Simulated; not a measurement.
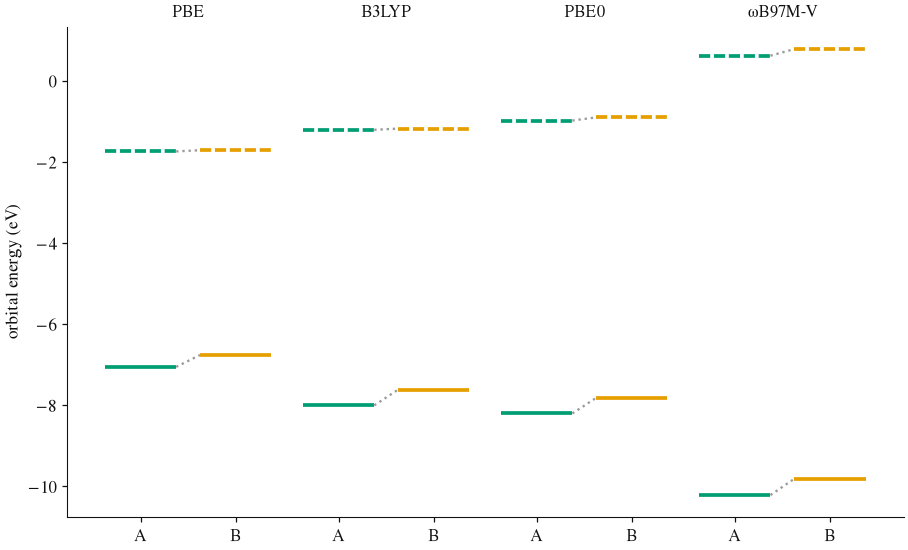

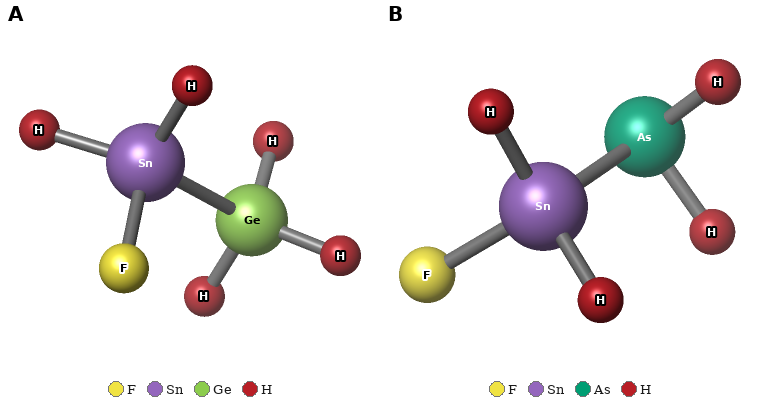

One change: A, SnGeH₅F (SMILES [F][SnH2][GeH3]), becomes B, SnAsH₄F (SMILES [F][SnH2][AsH2]). GeH₃ on Sn is replaced by AsH₂. HOMO (solid) and LUMO (dashed) computed in def2-TZVPP at PBE0-D4/def2-TZVP geometries, both minima by their frequencies, gas phase. Empty levels above zero depend strongly on the basis.

Q: What does the change do to HOMO and LUMO?

A: PBE: the HOMO rises by 0.29 eV, the LUMO rises by 0.03 eV, and the separation goes from 5.31 to 5.05 eV. B3LYP: the HOMO rises by 0.39 eV, the LUMO rises by 0.03 eV, and the separation goes from 6.80 to 6.44 eV. PBE0: the HOMO rises by 0.39 eV, the LUMO rises by 0.08 eV, and the separation goes from 7.22 to 6.92 eV. ωB97M-V: the HOMO rises by 0.40 eV, the LUMO rises by 0.16 eV, and the separation goes from 10.83 to 10.60 eV.

Q: Do the functionals agree on the effect?

A: They agree on the direction for both levels; the HOMO shift lies between 0.29 and 0.40 eV and the LUMO shift between 0.03 and 0.16 eV, while the separations themselves differ by up to 5.5 eV between functionals.

Known limits of this run: core potentials past krypton; spin-orbit coupling is left out, and with Sn it can shift these values.
